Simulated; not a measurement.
## Geometry relaxation, with input and output: CH₂FNOSn

CH₂FNOSn, SMILES O=C=[N][SnH2][F], computed with HF/STO-3G, RHF.

The geometry comes from this level: PBE0-D4/def2-TZVP. Figures and captions count atoms from 1; the log counts them from 0 in places.

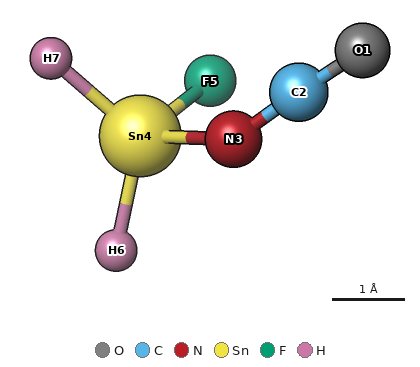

Figure 1. The structure as given in the input (ball-and-stick view, seen at a tilt; atoms are numbered from 1 in the order of the input). Sticks mark near contacts. Bond lengths as drawn: C–N 1.20 Å, C–O 1.16 Å, F–Sn 1.91 Å, H–Sn 1.69 Å and N–Sn 2.00 Å.

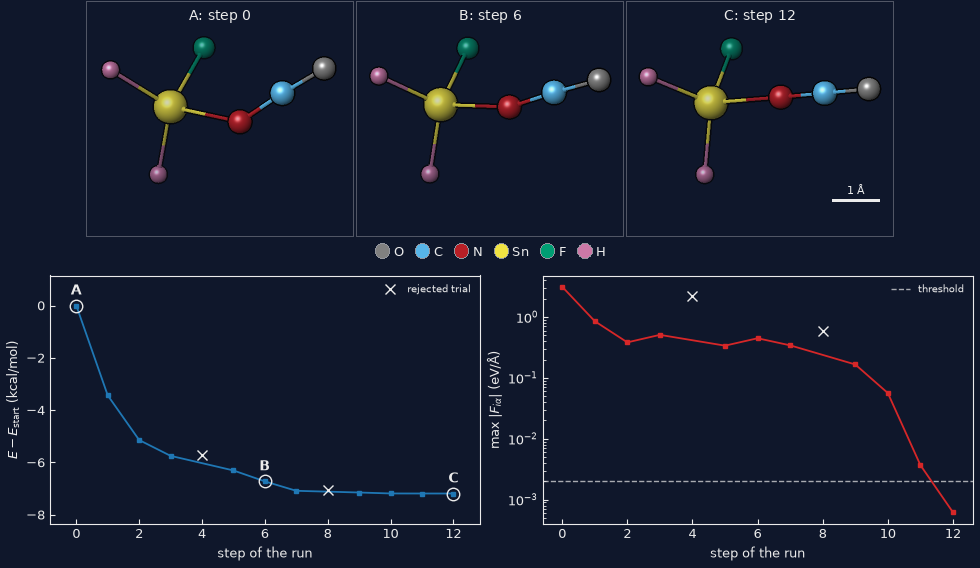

Figure 2. Frames of the relaxation (ball-and-stick view, seen at a tilt) above the curves, on which the letters mark them (the first geometry is step 0 here and step 1 in the log).

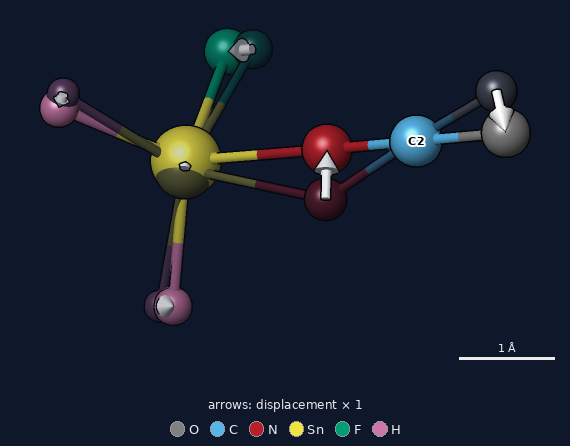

Figure 3. Start (faint) and end (solid) with the displacements as white arrows, at true length (ball-and-stick view, seen at a tilt). The two geometries are laid on each other by the best rigid fit. The energy falls by 7.19 kcal/mol in 12 geometry steps. The largest force component goes from 3.1 to 0.00062 eV/Å. The line search rejected the trial steps at points 4, 8 (counted from 0) and went back. The atom that moves furthest after the best rigid fit is N3 (0.55 Å). Largest moves by element: N 0.55 Å, O 0.51 Å, F 0.35 Å, H 0.27 Å, Sn 0.10 Å, C 0.07 Å. Among the contacts that change: N3–Sn4 2.002 → 1.899 Å, Sn4–H6 1.690 → 1.634 Å, O1–C2 1.165 → 1.197 Å, Sn4–F5 1.915 → 1.887 Å. Among the angles that change: C2–N3–Sn4 138.7° → 179.2°, H6–Sn4–H7 120.9° → 113.9°, O1–C2–N3 176.3° → 179.8°. (Atoms are counted from 1 in the order of the input.)

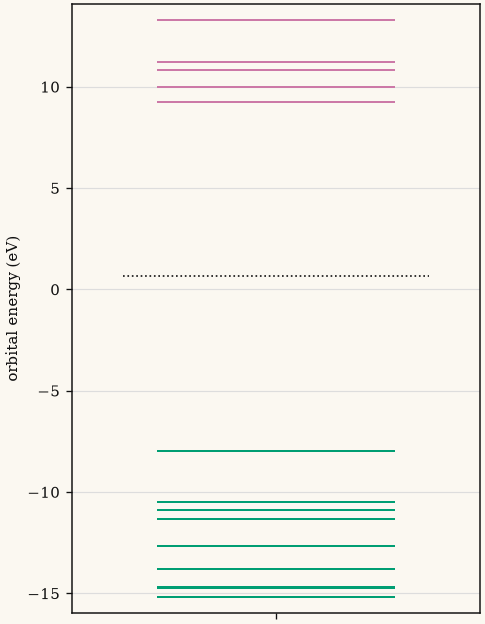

Figure 4. Orbital energies near the frontier; the dotted line parts filled from empty levels, and levels within 0.02 eV of each other stand side by side. Highest filled −7.96 eV, lowest empty 9.24 eV, 17.20 eV apart.

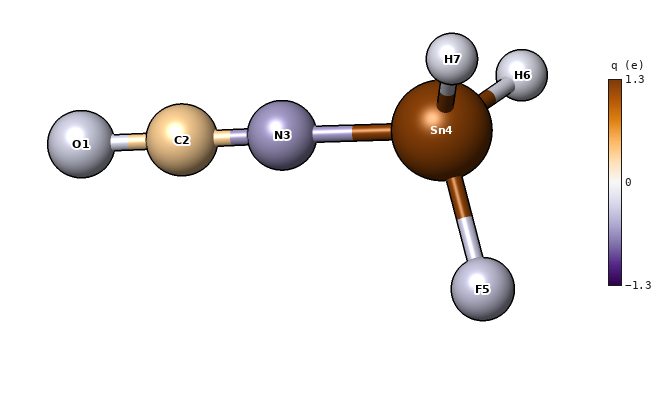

Figure 5. Mulliken charges, as the colour of each atom (ball-and-stick view, seen at a tilt; atoms are numbered from 1 in the order of the input; Mulliken charges depend strongly on the basis). By element: O −0.28, C +0.36, N −0.60, Sn +1.26, F −0.35 and H −0.19 e.

The input that produced these results follows, with the program's output.

**Input file**
```yaml
crystal:
  periodic: [false, false, false]
  atoms:
    - {symbol: O, position_ang: [-0.221700, -2.869300, -0.931600]}
    - {symbol: C, position_ang: [-0.121500, -1.906800, -0.283800]}
    - {symbol: "N", position_ang: [-0.020900, -0.958200, 0.449400]}
    - {symbol: Sn, position_ang: [0.157400, 1.031600, 0.318500]}
    - {symbol: F, position_ang: [-0.877100, 1.510000, -1.220100]}
    - {symbol: H, position_ang: [-0.618600, 1.696100, 1.665200]}
    - {symbol: H, position_ang: [1.763800, 1.428500, -0.043200]}
basis:
  gaussian:
    orbitals: STO-3G
output: {orbitals: {seedname: orbitals}}
relax:
  f_tol: 0.002
hamiltonian:
  xc: hf
```

Launched with:
```bash
dft run job.yaml --threads 1 --pin off --max-ram 3480MiB --events-out events.jsonl --progress --plain --runs-dir runs
```

**Output**
```
The last accepted step is kept in runs//last_step.txt (removed where the run ends without a failure and the disk answers)
Functional definition: HF
  name "HF"
  exchange = exact_x
  correlation = 0
726 factors; integrals over basis functions are off by at most 7.7e-6 eV
mean field evaluation 1: about -169454.7963 eV, gradient 3.4e1 eV
mean field evaluation 2: about -169454.8438 eV, gradient 3.4e1 eV
mean field evaluation 4: about -169458.7533 eV, gradient 3.1e0 eV
mean field evaluation 8: about -169458.7909 eV, gradient 9.3e-2 eV
mean field -169458.79094430 eV, -6227.4957039091 hartree, gradient 2.2e-5 eV, S^2 0.000000; 0 other end points of the search recorded, 0 dependent functions left out
the calculation of the forces begins
reference -169458.79094430 eV, -6227.4957039091 hartree; 41, 41 occupied and 8, 8 virtual orbitals, 726 factors
relax step   1: F+E_penalty+E_count = -169458.79094430 eV  Δ(F+E_penalty+E_count) = +0.000e0 eV  max|allowed force component| = 3.144e0 eV/Å  Δτ_max = 0.0000 Å  (30 SCF iters, accepted)
these checks for a lower state are left out or cut short: starts, cluster_reference, orbital_swaps, neighbouring_geometries, increment
726 factors; integrals over basis functions are off by at most 1.5e-5 eV
mean field evaluation 16: about -169458.9393 eV, gradient 3.4e-1 eV
mean field -169458.93990416 eV, -6227.5011780828 hartree, gradient 1.3e-5 eV, S^2 0.000000; 0 other end points of the search recorded, 0 dependent functions left out
[... from here on the field's lines of each further geometry are left out, up to the last ...]
relax step   2: F+E_penalty+E_count = -169458.93990416 eV  Δ(F+E_penalty+E_count) = -1.490e-1 eV  max|allowed force component| = 8.555e-1 eV/Å  Δτ_max = 0.1966 Å  (38 SCF iters, accepted)
relax step   3: F+E_penalty+E_count = -169459.01393663 eV  Δ(F+E_penalty+E_count) = -7.403e-2 eV  max|allowed force component| = 3.837e-1 eV/Å  Δτ_max = 0.0803 Å  (30 SCF iters, accepted)
relax step   4: F+E_penalty+E_count = -169459.04014701 eV  Δ(F+E_penalty+E_count) = -2.621e-2 eV  max|allowed force component| = 5.099e-1 eV/Å  Δτ_max = 0.0925 Å  (37 SCF iters, accepted)
relax step   5: F+E_penalty+E_count = -169459.03884812 eV  Δ(F+E_penalty+E_count) = +1.299e-3 eV  max|allowed force component| = 2.192e0 eV/Å  Δτ_max = 0.1977 Å  (35 SCF iters, rejected (line search))
relax step   6: F+E_penalty+E_count = -169459.06436972 eV  Δ(F+E_penalty+E_count) = -2.422e-2 eV  max|allowed force component| = 3.388e-1 eV/Å  Δτ_max = 0.0968 Å  (36 SCF iters, accepted)
relax step   7: F+E_penalty+E_count = -169459.08249545 eV  Δ(F+E_penalty+E_count) = -1.813e-2 eV  max|allowed force component| = 4.484e-1 eV/Å  Δτ_max = 0.0999 Å  (36 SCF iters, accepted)
relax step   8: F+E_penalty+E_count = -169459.09813754 eV  Δ(F+E_penalty+E_count) = -1.564e-2 eV  max|allowed force component| = 3.429e-1 eV/Å  Δτ_max = 0.1498 Å  (36 SCF iters, accepted)
relax step   9: F+E_penalty+E_count = -169459.09621862 eV  Δ(F+E_penalty+E_count) = +1.919e-3 eV  max|allowed force component| = 5.952e-1 eV/Å  Δτ_max = 0.0466 Å  (29 SCF iters, rejected (line search))
relax step  10: F+E_penalty+E_count = -169459.10095634 eV  Δ(F+E_penalty+E_count) = -2.819e-3 eV  max|allowed force component| = 1.663e-1 eV/Å  Δτ_max = 0.0233 Å  (29 SCF iters, accepted)
relax step  11: F+E_penalty+E_count = -169459.10253661 eV  Δ(F+E_penalty+E_count) = -1.580e-3 eV  max|allowed force component| = 5.639e-2 eV/Å  Δτ_max = 0.0442 Å  (28 SCF iters, accepted)
relax step  12: F+E_penalty+E_count = -169459.10261788 eV  Δ(F+E_penalty+E_count) = -8.126e-5 eV  max|allowed force component| = 3.690e-3 eV/Å  Δτ_max = 0.0116 Å  (30 SCF iters, accepted)
the calculation of the forces begins
reference -169459.10262239 eV, -6227.5071578675 hartree; 41, 41 occupied and 8, 8 virtual orbitals, 726 factors
relax step  13: F+E_penalty+E_count = -169459.10262239 eV  Δ(F+E_penalty+E_count) = -4.512e-6 eV  max|allowed force component| = 6.195e-4 eV/Å  Δτ_max = 0.0025 Å  (30 SCF iters, accepted)
726 factors; integrals over basis functions are off by at most 1.0e-5 eV
mean field -169459.10262239 eV, -6227.5071578675 hartree, gradient 1.2e-5 eV, S^2 0.000000; 1 other end points of the search recorded, 0 dependent functions left out
the calculation of the forces begins
reference -169459.10262239 eV, -6227.5071578675 hartree; 41, 41 occupied and 8, 8 virtual orbitals, 726 factors
Total energy: -169459.10262239 eV, -6227.5071578675 hartree
Atom 0 at    -0.224629    -3.146587    -0.507250 Å, force    -0.000134     0.000248     0.000198 eV/Å
Atom 1 at    -0.122186    -1.972935    -0.297310 Å, force    -0.000053    -0.000620    -0.000093 eV/Å
Atom 2 at    -0.018111    -0.804790    -0.085158 Å, force     0.000110     0.000146    -0.000268 eV/Å
Atom 3 at     0.134195     1.062119     0.229760 Å, force    -0.000081     0.000100    -0.000173 eV/Å
Atom 4 at    -0.864597     1.858515    -1.158938 Å, force    -0.000067    -0.000072    -0.000044 eV/Å
Atom 5 at    -0.544478     1.427181     1.670952 Å, force     0.000009    -0.000061     0.000207 eV/Å
Atom 6 at     1.701206     1.508398     0.102344 Å, force     0.000215     0.000259     0.000174 eV/Å
Dipole moment:     0.211177     0.580677     0.332955 e Å
```

**Trajectory as extended XYZ (Å, eV, eV/Å), 13 frames, from step=1 to step=13**
```
7
Properties=species:S:1:pos:R:3:forces:R:3 step=1 energy=-169458.79094
O    -0.2217   -2.8693   -0.9316   -0.3322  -3.1442  -2.0080
C    -0.1215   -1.9068   -0.2838    0.3078   2.7759   1.7493
N    -0.0209   -0.9582    0.4494    0.2028   1.7542   0.1277
Sn    0.1574    1.0316    0.3185   -0.3004  -0.5204  -0.2045
F    -0.8771    1.5100   -1.2201    0.3961  -0.2379   0.5982
H    -0.6186    1.6961    1.6652    0.7761  -0.3920  -0.7818
H     1.7638    1.4285   -0.0432   -1.0501  -0.2357   0.5190
7
Properties=species:S:1:pos:R:3:forces:R:3 step=2 energy=-169458.93990
O    -0.2158   -2.8915   -0.9197    0.0398   0.3005   0.2313
C    -0.1165   -1.8787   -0.2881   -0.0244  -0.1840   0.0977
N    -0.0200   -0.9029    0.4168   -0.1164  -0.2571  -0.5429
Sn    0.1123    1.0224    0.2683   -0.1650  -0.3804   0.0151
F    -0.9098    1.4814   -1.2508    0.0162   0.0101   0.0310
H    -0.4359    1.6807    1.6132   -0.6057   0.3182   0.5862
H     1.6470    1.4205    0.1148    0.8555   0.1928  -0.4184
7
Properties=species:S:1:pos:R:3:forces:R:3 step=3 energy=-169459.01394
O    -0.2165   -2.8981   -0.9152   -0.0009  -0.0100   0.0280
C    -0.1194   -1.8840   -0.2911    0.0159   0.0690   0.2333
N    -0.0246   -0.9058    0.4075   -0.0162   0.0480  -0.3837
Sn    0.1330    1.0256    0.2940   -0.0520  -0.1869   0.0898
F    -0.8905    1.4871   -1.2235    0.0096   0.0168   0.0130
H    -0.5135    1.6859    1.6334   -0.0554   0.0290   0.0599
H     1.6929    1.4212    0.0493    0.0991   0.0342  -0.0402
7
Properties=species:S:1:pos:R:3:forces:R:3 step=4 energy=-169459.04015
O    -0.2246   -2.9600   -0.8475    0.0012  -0.0284  -0.0744
C    -0.1211   -1.9011   -0.3040   -0.0490  -0.5099   0.0376
N    -0.0218   -0.8836    0.3177    0.0448   0.3907  -0.0195
Sn    0.1354    1.0279    0.2943    0.0207   0.1677   0.0284
F    -0.8808    1.5393   -1.2114   -0.0179   0.0373  -0.0101
H    -0.5213    1.6590    1.6475   -0.0160  -0.0399   0.0268
H     1.6956    1.4504    0.0577    0.0162  -0.0174   0.0113
7
Properties=species:S:1:pos:R:3:forces:R:3 step=5 energy=-169459.03885 accepted=F
O    -0.2379   -3.0993   -0.7079    0.1817   1.6576   0.4420
C    -0.1220   -1.9559   -0.3229    0.0209   0.4419   0.6249
N    -0.0110   -0.8408    0.1432   -0.2047  -2.1916  -1.0133
Sn    0.1381    1.0509    0.2790   -0.0153   0.2978  -0.1256
F    -0.8731    1.6837   -1.1904    0.0639  -0.0145   0.1081
H    -0.5362    1.5925    1.6719    0.0576  -0.1300  -0.0832
H     1.7035    1.5009    0.0814   -0.1041  -0.0612   0.0470
7
Properties=species:S:1:pos:R:3:forces:R:3 step=6 energy=-169459.06437
O    -0.2282   -3.0257   -0.7766    0.0369   0.3131   0.0834
C    -0.1211   -1.9283   -0.3062   -0.0388  -0.3388   0.1080
N    -0.0177   -0.8632    0.2309    0.0037   0.0134  -0.2274
Sn    0.1367    1.0443    0.2814   -0.0189   0.0494   0.0013
F    -0.8799    1.6196   -1.2034    0.0270   0.0134   0.0382
H    -0.5298    1.6157    1.6596    0.0166  -0.0419  -0.0176
H     1.7014    1.4695    0.0686   -0.0265  -0.0086   0.0142
7
Properties=species:S:1:pos:R:3:forces:R:3 step=7 energy=-169459.08250
O    -0.2359   -3.0767   -0.7007    0.0450   0.4373   0.1224
C    -0.1239   -1.9482   -0.3064   -0.0410  -0.4484   0.0075
N    -0.0124   -0.8433    0.1332    0.0181   0.0336  -0.1256
Sn    0.1396    1.0536    0.2703   -0.0282   0.0148  -0.0251
F    -0.8744    1.6829   -1.1933    0.0197   0.0319   0.0283
H    -0.5347    1.5673    1.6683    0.0189  -0.0457  -0.0224
H     1.7033    1.4963    0.0830   -0.0325  -0.0236   0.0150
7
Properties=species:S:1:pos:R:3:forces:R:3 step=8 energy=-169459.09814
O    -0.2094   -3.1393   -0.5753    0.0261   0.3429   0.1021
C    -0.1208   -1.9757   -0.2961    0.0022   0.1072   0.0257
N    -0.0330   -0.8190   -0.0066   -0.0406  -0.3167  -0.1486
Sn    0.1288    1.0631    0.2387    0.0102  -0.0665   0.0290
F    -0.8673    1.8307   -1.1704    0.0236  -0.0476   0.0330
H    -0.5383    1.4834    1.6720    0.0058  -0.0192  -0.0362
H     1.7014    1.4887    0.0922   -0.0273   0.0000  -0.0050
7
Properties=species:S:1:pos:R:3:forces:R:3 step=9 energy=-169459.09622 accepted=F
O    -0.2173   -3.1374   -0.5425    0.0223   0.4116   0.0879
C    -0.1263   -1.9657   -0.2970    0.0218   0.1401   0.0472
N    -0.0356   -0.8005   -0.0430    0.0243  -0.5952  -0.1362
Sn    0.1448    1.0691    0.2425   -0.1808  -0.0507  -0.0939
F    -0.8631    1.8223   -1.1671    0.0516   0.0333   0.0637
H    -0.5535    1.4394    1.6750    0.0861   0.0565  -0.0236
H     1.7124    1.5047    0.0864   -0.0252   0.0045   0.0549
7
Properties=species:S:1:pos:R:3:forces:R:3 step=10 energy=-169459.10096
O    -0.2146   -3.1394   -0.5566    0.0125   0.1581   0.0458
C    -0.1216   -1.9734   -0.2972    0.0014   0.0703   0.0225
N    -0.0289   -0.8139   -0.0290   -0.0174  -0.1663  -0.0795
Sn    0.1315    1.0625    0.2375    0.0006  -0.0339   0.0103
F    -0.8663    1.8333   -1.1676    0.0122  -0.0195   0.0174
H    -0.5401    1.4673    1.6721    0.0030  -0.0094  -0.0156
H     1.7016    1.4955    0.0951   -0.0123   0.0007  -0.0009
7
Properties=species:S:1:pos:R:3:forces:R:3 step=11 energy=-169459.10254
O    -0.2213   -3.1444   -0.5194    0.0025   0.0298   0.0099
C    -0.1220   -1.9724   -0.2972   -0.0066  -0.0564  -0.0125
N    -0.0219   -0.8066   -0.0720    0.0034   0.0242   0.0005
Sn    0.1336    1.0619    0.2321   -0.0014   0.0041  -0.0023
F    -0.8648    1.8515   -1.1609    0.0014  -0.0008   0.0021
H    -0.5434    1.4375    1.6713   -0.0002  -0.0023   0.0012
H     1.7013    1.5043    0.1004    0.0009   0.0014   0.0010
7
Properties=species:S:1:pos:R:3:forces:R:3 step=12 energy=-169459.10262
O    -0.2230   -3.1464   -0.5088   -0.0005  -0.0016   0.0003
C    -0.1221   -1.9730   -0.2973   -0.0002   0.0005   0.0001
N    -0.0198   -0.8050   -0.0833    0.0005   0.0037  -0.0010
Sn    0.1339    1.0622    0.2300   -0.0011  -0.0023  -0.0019
F    -0.8645    1.8585   -1.1591    0.0009  -0.0015   0.0014
H    -0.5442    1.4289    1.6710   -0.0003   0.0001   0.0008
H     1.7012    1.5068    0.1019    0.0008   0.0011   0.0003
7
Properties=species:S:1:pos:R:3:forces:R:3 step=13 energy=-169459.10262
O    -0.2246   -3.1466   -0.5072   -0.0001   0.0002   0.0002
C    -0.1222   -1.9729   -0.2973   -0.0001  -0.0006  -0.0001
N    -0.0181   -0.8048   -0.0852    0.0001   0.0001  -0.0003
Sn    0.1342    1.0621    0.2298   -0.0001   0.0001  -0.0002
F    -0.8646    1.8585   -1.1589   -0.0001  -0.0001   0.0000
H    -0.5445    1.4272    1.6710    0.0000  -0.0001   0.0002
H     1.7012    1.5084    0.1023    0.0002   0.0003   0.0002
```

**Summary**

- outcome: converged
- total energy: −6227.507158 hartree
- basis functions: 49
- largest force: 0.001 eV/Å
- SCF solution under orbital rotations: stable
- HOMO: −7.96 eV
- LUMO: 9.24 eV
- dipole moment: 3.37 D
- hardware: 1 thread of Arm Neoverse N1, 112 GiB of memory available, shared host
- wall time: 59 s
- peak memory: 0.16 GiB
